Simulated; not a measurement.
# Work function of Te/Pt(100)

A slab of Te/Pt(100) between vacuum on both sides (PBE, 6 × 6 k-points in the plane). The curve is the electrostatic potential energy of an electron, averaged over planes parallel to the surface; zero is the Fermi level.

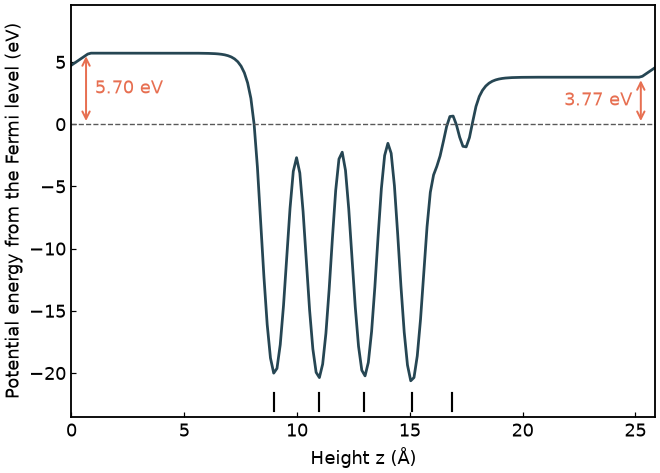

Away from the slab the potential is flat, and its height above the Fermi level is the work function: 3.77 eV on the upper face and 5.70 eV on the lower one. The difference of 1.93 eV is the step that the slab's dipole makes between its two sides. The kink at the cell's edge is the counter-step of the dipole correction. The ticks at the foot mark the five atomic layers, the adsorbate among them, 7.9 Å from the first to the last. There is one Te atom to 15.4 Å² of surface. Te sits on the upper face alone, in hollows; whether it would rather sit elsewhere isn't told here. The lower face is bare. Near the atoms the curve depends on how their cores are smoothed; only its flat parts count here. With so few layers the work function can still change by about a tenth of an eV as the slab grows.

Unless a measurement is named, the values are calculated.

Cost of the run (relaxation of atoms and DOS, PBE, TePt8, 18 atoms, k-mesh 6×6×1, cutoff 420 eV): 4.6 min of wall time on 4 threads of Arm Neoverse V1, shared host.
